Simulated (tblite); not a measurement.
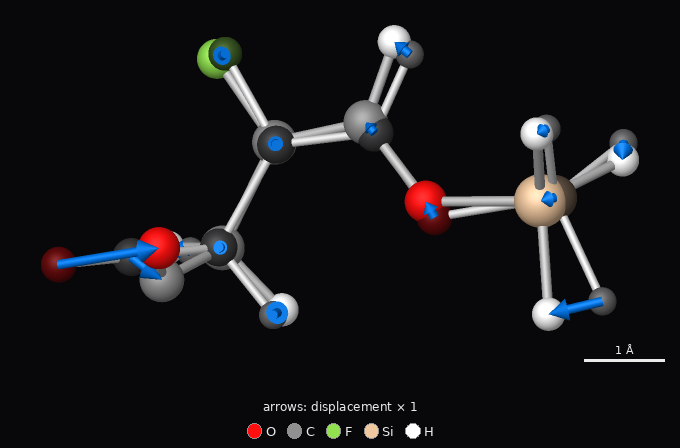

A relaxation of C$_{4}$H$_{6}$FO$_{2}$Si (multiplicity 2). The starting structure is drawn faded, the final one solid; blue arrows show the displacements, at their true length. The two geometries are superimposed by the best rigid fit.

Style: ball-and-stick. Shown at a tilt.

The calculation used tblite, GFN2-xTB geometry optimisation, gas phase. 

Q: Atoms of which element are displaced furthest, and by how much?

A: Oxygen: up to 1.37 Å, against 0.70 Å for hydrogen.

Q: What did the optimiser do to the structure, and how much energy did it gain?

A: Over 109 geometry steps the energy falls by 0.729 eV. An O atom moves most after the best rigid fit: 1.37 Å. By element the largest moves are O 1.37 Å, H 0.70 Å, C 0.50 Å, F 0.28 Å, Si 0.21 Å. Some distances before and after: C–C 1.452 → 1.497 Å, H–Si 1.497 → 1.465 Å, C–O 1.371 → 1.341 Å, H–Si 1.482 → 1.452 Å. Bond angles that change, for instance: O–C–C 179.0° → 134.1°, O–Si–H 109.5° → 98.0°, C–O–Si 120.3° → 131.4°. Among other motions, groups turn about C–C by about 25°. The run took 0.57 s on 1 thread of Arm Neoverse V2, with other jobs on the host.
